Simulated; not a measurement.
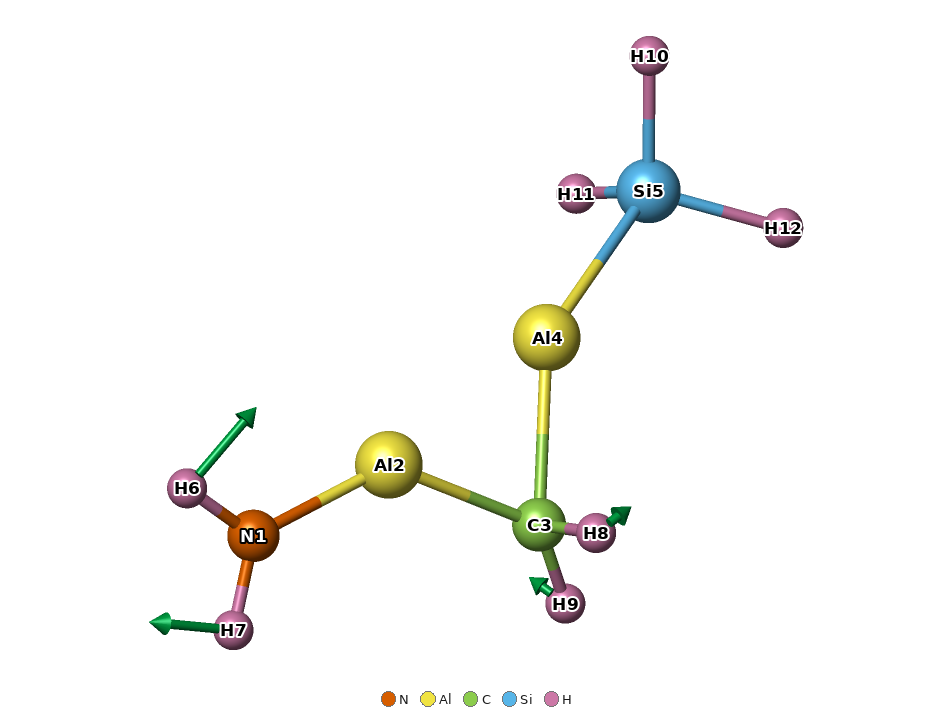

The arrows show one normal mode. Harmonic vibrations computed with RKS PBE0-D4/def2-TZVP at a stationary point of the same level.

Question: What kind of motion is it?

Answer: Mostly Al–N–H bending.

Question: Estimate its harmonic wavenumber.

Answer: 624 cm⁻¹; it is mode 15 of 30 counted from the lowest.

The PBE0-D4/def2-TZVP vibrational analysis behind this (12 atoms in its input) took 3.6 min of wall time on 4 threads (processor not recorded). The program was a development build.
